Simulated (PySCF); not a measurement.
**Single-point calculation of PO (charge +1)**

- system: PO (Phosphorus monoxide), charge +1
- method: RPA (SVWN5)/def2-SVP, RKS (PySCF 2.14.0)

The geometry is that of the parent species in another charge or spin state. The geometry comes from this level: PBE0-D4/def2-TZVP.

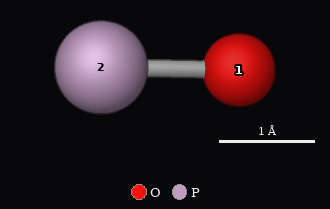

*The input geometry (ball-and-stick view, seen at a tilt; atoms are numbered from 1 in the order of the input).*

**Key numbers**

```json
{"quantity": "outcome", "value": "converged"}
{"quantity": "total energy", "value": "−415.517001 hartree"}
{"quantity": "SCF energy", "value": "−414.268444 hartree"}
{"quantity": "correlation energy", "value": "−0.454974 hartree"}
{"quantity": "basis functions", "value": "32"}
{"quantity": "HOMO of the SCF reference", "value": "−18.02 eV"}
{"quantity": "LUMO of the SCF reference", "value": "−12.63 eV"}
{"quantity": "hardware", "value": "1 thread of Arm Neoverse V2, 24 GiB of memory available, shared host"}
{"quantity": "wall time", "value": "0.77 s"}
{"quantity": "peak memory", "value": "0.12 GiB"}
```

The record of the run, not the program, notes: dipole of an ion depends on the origin.

**Input file (job.py)**
```python
from pyscf import gto, dft
from pyscf.gw.rpa import RPA

mol = gto.Mole()
mol.atom = '''
O      0.000000     0.000000    -0.017858
P      0.000000     0.000000     2.767579
'''
mol.verbose = 3
mol.charge = 1
mol.basis = 'def2-svp'
mol.spin = 0
mol.max_memory = 1860
mol.unit = 'bohr'
mol.build()

mf = dft.RKS(mol)
mf.xc = 'svwn'
mf.conv_tol = 1e-10
mf.grids.level = 1
mf.kernel()
if not mf.converged:
    mf = mf.newton().run(mf.mo_coeff, mf.mo_occ)

rpa = RPA(mf, frozen=6)
rpa.kernel()
e_exx = mf.to_hf().energy_tot(mf.make_rdm1())
etot = e_exx + rpa.e_corr
print('E = %.10f Eh' % etot)
```

Command:
```bash
OMP_NUM_THREADS=1 python job.py
```

**The program's output**
```
converged SCF energy = -414.26844360915
E(RPA) = -415.268936492452  E_corr = -0.45497398418452  E_hf = -414.813962508268
E = -415.5170008485 Eh
```

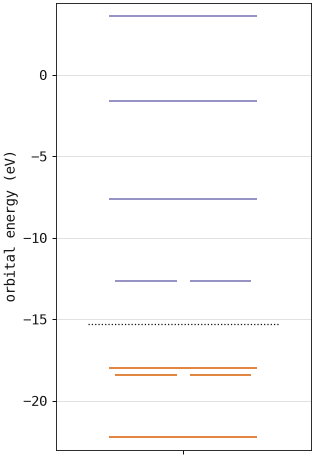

*Orbital energies near the frontier (SCF reference); the dotted line parts filled from empty levels, and levels within 0.02 eV of each other stand side by side.*

Highest filled −18.02 eV, lowest empty −12.63 eV, 5.39 eV apart.
